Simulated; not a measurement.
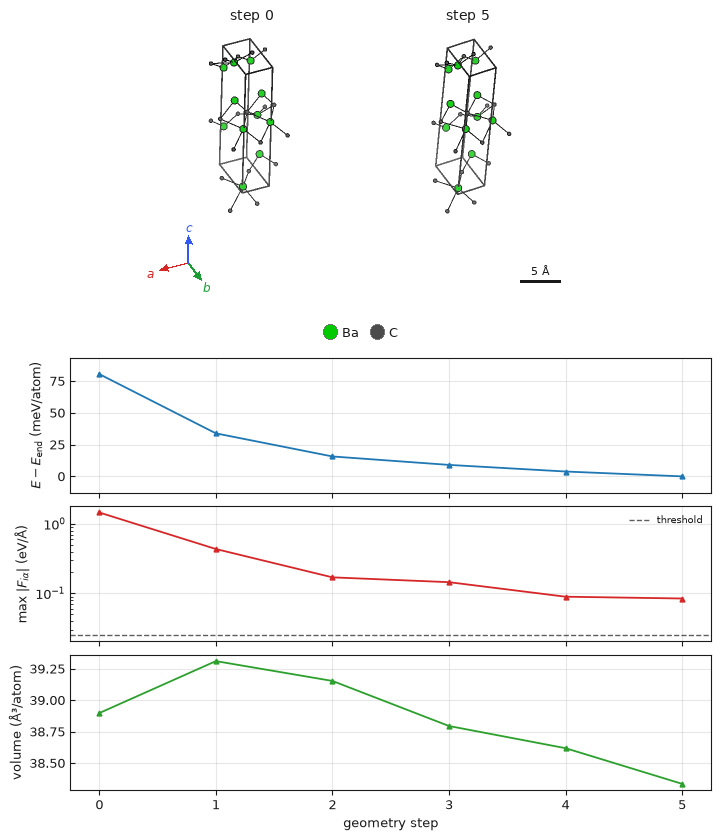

First and last geometry of a relaxation of solid Ba2C (a generated structure, set up in P1) (coarse preliminary run), with the history of the run. Style: ball-and-stick. Shown: the cell of the calculation, from a free direction.

Computed with an electronic-structure code, DFT PBE, scalar-relativistic, plane waves, PAW. Settings: plane-wave cutoff 420 eV; k-point mesh 6 × 4 × 2; occupations gaussian; smearing width 0.2 eV; no spin polarisation; cell and atoms relaxed; force threshold 0.025 eV/Å; at most 60 steps.

Question: Read the history and describe the run.

Answer: The run was cut off at its time limit before the relaxation converged, so the last structure is only a point on the way. The atom that moves furthest relative to the cell is a Ba atom (0.75 Å roughly along +a). By element the largest moves are Ba 0.75 Å, C 0.49 Å. The volume changes by −1.4 %, with a 3.785 → 3.786 Å (0.0 %), b 7.019 → 7.056 Å (+0.5 %), c 17.594 → 17.435 Å (−0.9 %), α 91.7° → 90.2°, β 91.6° → 98.2°, γ 88.2° → 86.3°. Near-neighbour distances that change, for instance: Ba–C 2.967 → 3.504 Å, Ba–C 3.248 → 2.789 Å, Ba–C 2.970 → 2.570 Å, Ba–C 2.619 → 2.966 Å. Among the angles between lasting bonds that change: Ba–C–Ba 123.3° → 140.5°, C–Ba–C 86.5° → 101.2°, C–Ba–C 92.2° → 79.9°. The space group stays P1 (No. 1). The energy falls by 80.5 meV per atom in 5 geometry steps. The largest force component goes from 1.5 to 0.084 eV/Å. Pressure: 0.74 GPa at the start and −0.03 GPa at the end. Cost: 8.2 min on 1 thread of Arm Neoverse V2, with other jobs on the host, peak memory 0.87 GiB.
